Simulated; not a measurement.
# Layer-resolved density of states of Ga₂Se₂ monolayer

The density of states of Ga₂Se₂ monolayer, projected onto the atoms of each layer (PBE-D3(BJ), 42 × 42 k-points in the plane). Symbols along the top name the layers, the dashed line is the valence edge. The brightest or darkest 1 % of values share one colour.

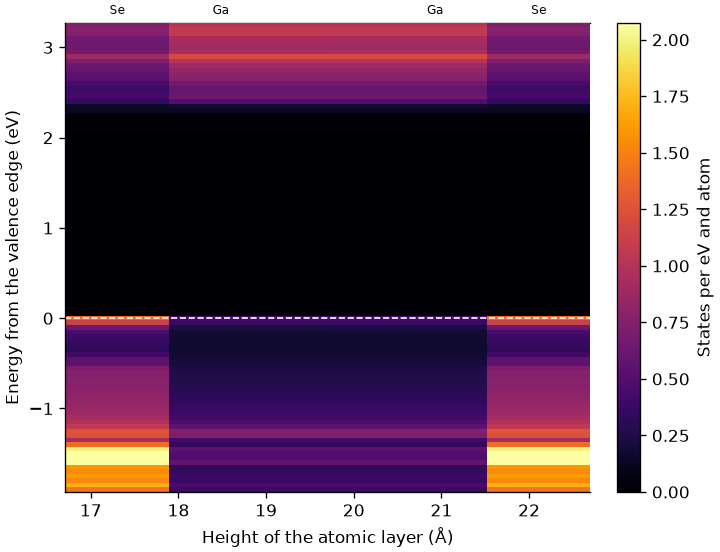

On this mesh of k-points the gap is 2.05 eV, and no layer has states in it. In the top 1 eV of the valence band the Se layers at 17.3 and 22.1 Å have the most states per atom (0.68 per eV), in the lowest 1 eV of the conduction band the Ga layers at 18.5 and 20.9 Å (0.56). Only some of the empty bands were computed, so the map stops below the last of them and may lack states near its top. The sheet is a model: the run doesn't tell whether it can be made.

Run time: 78 s on 8 threads of Arm Neoverse V1, shared host (SCF, bands and DOS, PBE-D3(BJ), GaSe, 4 atoms, k-mesh 42×42×1, cutoff 420 eV).
